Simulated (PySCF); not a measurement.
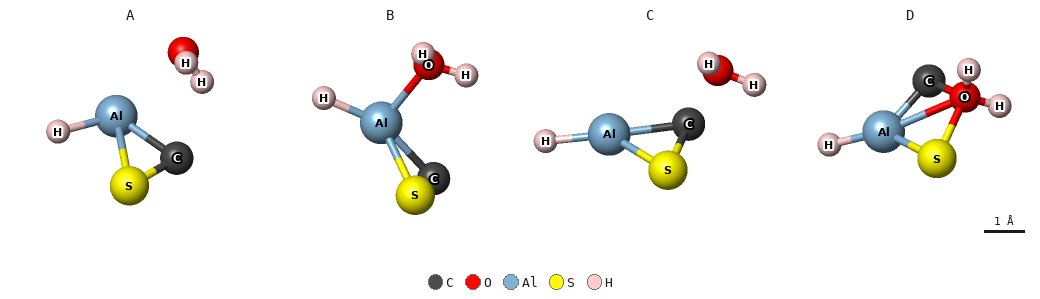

4 geometries from one relaxation of CH$_{3}$AlOS, in shuffled order. A ball-and-stick model, seen from a free direction.



All numbers below come from PySCF, RKS PBE-D4/def2-SVP, density fitting. 

Put them in the order of the run, from the start to the converged end.

D, C, A, B. They are steps 0, 13, 36, 65, at +169.1 kcal/mol, +36.0 kcal/mol, +11.6 kcal/mol relative to the last. The atom that moves furthest after the best rigid fit is the C atom (2.56 Å). By element the largest moves are C 2.56 Å, H 1.51 Å, S 1.11 Å, O 0.91 Å, Al 0.50 Å. Some distances before and after: C–O 1.406 → 3.159 Å, O–S 1.876 → 3.307 Å, C–S 2.661 → 1.746 Å, Al–O 2.337 → 2.022 Å. New bonds form, among them: C–S (2.66 → 1.75 Å). Bonds break, among them: C–O (1.41 → 3.16 Å). Among the angles between lasting bonds that change: O–Al–H 168.0° → 101.1°, C–Al–O 36.7° → 103.1°, O–Al–S 49.2° → 101.3°. The energy falls by 169.1 kcal/mol in 65 geometry steps.

The PySCF run behind this (7 atoms in its input) took 6.4 min (wall time) on 2 threads of AMD EPYC 7B13. The host was shared with other jobs.
